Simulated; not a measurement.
C$_{3}$H$_{4}$AlF

Input file:

```
crystal:
  periodic: [false, false, false]
  atoms:
    - {symbol: F, position_ang: [0.821260, 1.103665, -1.886719]}
    - {symbol: C, position_ang: [0.933234, 0.031945, -1.017958]}
    - {symbol: C, position_ang: [-0.092256, 0.067732, 0.040244]}
    - {symbol: C, position_ang: [-0.321398, -0.800087, 1.074570]}
    - {symbol: Al, position_ang: [-1.530776, 0.596766, 1.089405]}
    - {symbol: H, position_ang: [1.938599, 0.064825, -0.582109]}
    - {symbol: H, position_ang: [0.843222, -0.884756, -1.612370]}
    - {symbol: H, position_ang: [0.230895, -1.708446, 1.314065]}
    - {symbol: H, position_ang: [-2.734379, 1.481955, 1.563671]}
basis:
  gaussian: {orbitals: def2-TZVPP}
hamiltonian: {xc: pbe0, dispersion: d4}
output: {orbitals: {seedname: orbitals}}
```

Command:

```sh
dft run in.yaml --threads 2 --pin off --events-out ev --progress --plain --max-ram 4352MiB
```

Geometry: PBE0-D4/def2-TZVP.

Theory: RKS PBE0-D4/def2-TZVPP.

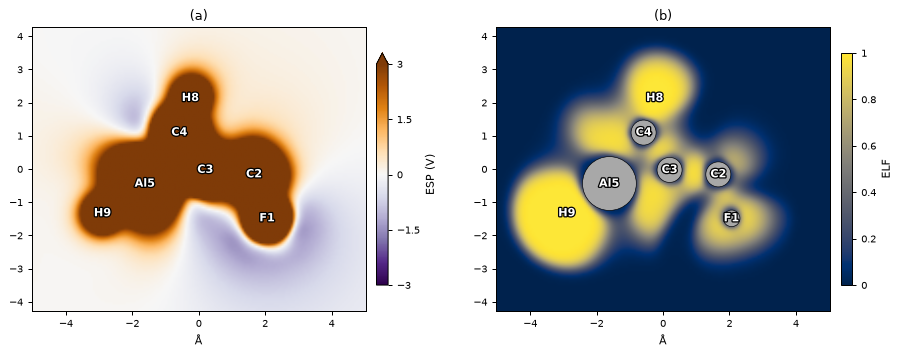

Figure 1. (a) molecular electrostatic potential; (b) ELF on the plane of atoms C4, Al5 and H9. Grey discs cover the atomic cores in the ELF map.

Question: Interpret the plot.

Answer: The section cuts through F, C, Al and H sites.
C–C (1.37 Å): the ELF peaks at about 0.90 between the atoms: a covalent bond.
C–F (1.38 Å): the ELF peaks at about 0.85 between the atoms; a shared but strongly polarised pair.
C–Al (1.85 Å): the ELF peaks at about 0.75 in the valence shell of C, 0.7 Å from its nucleus, and is about 0.50 at the midpoint.
C–H (1.09 Å): the ELF climbs to about 1 towards the hydrogen, as it does in any bond to H; an ordinary covalent bond to hydrogen.
C–C (1.47 Å): the ELF peaks at about 0.95 between the atoms: a shared electron pair.
The ELF also peaks beside F1, away from the bonds: lone-pair regions.
In this plane, outside the dense part of the molecule, the potential is most negative (−1.4 V) near F1.

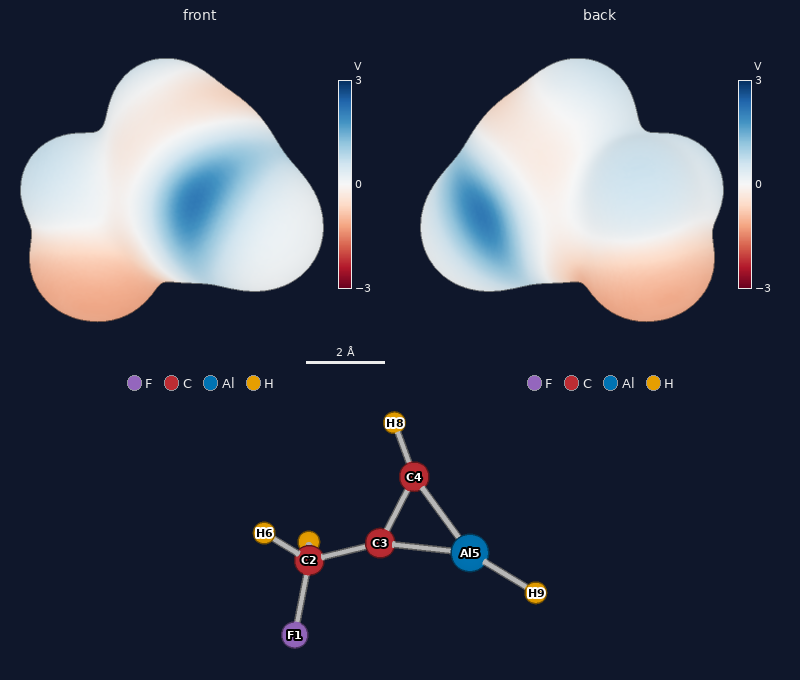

Figure 2. The electrostatic potential painted on the density surface at 0.001 e/bohr³, seen from the front and from behind; the colour scale runs from red (negative) to blue (positive). The bare structure is drawn below in the same view.

Question: Where is the surface potential most negative and most positive?

Answer: The most negative region (about −1.1 V) lies over F1, the most positive (about +2.1 V) over Al5.

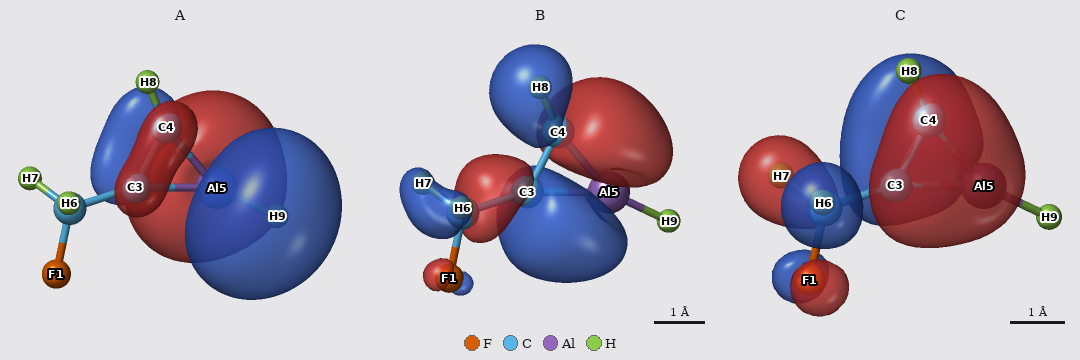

Figure 3. Three frontier orbitals at ±0.08 Å⁻³ᐟ² (red and blue are the two phases), in no order.

Question: Order the three orbitals by energy and name them.

Answer: C is the HOMO−1 (−7.97 eV). By Hirshfeld shares it lies mainly on C4 (about 35 %), C3 (about 30 %), Al5 (about 15 %) and C2 (about 10 %); π-bonding across C4–C3. B is the HOMO (−6.70 eV). By Hirshfeld shares it lies mainly on C4 (about 30 %), C3 (about 25 %), Al5 (about 25 %), C2 (about 10 %) and H8 (about 5 %). A is the LUMO (−0.83 eV). It lies mainly on Al5 (about 80 %), H9 (about 10 %) and C4 (about 5 %).

Question: What is the HOMO–LUMO gap?

Answer: 5.87 eV between the orbital energies.

The PBE0-D4/def2-TZVPP single point behind this (9 atoms in its input) took 6 s on 2 threads of Intel Xeon at 2.7 GHz. The host was shared, and the program was a development build.
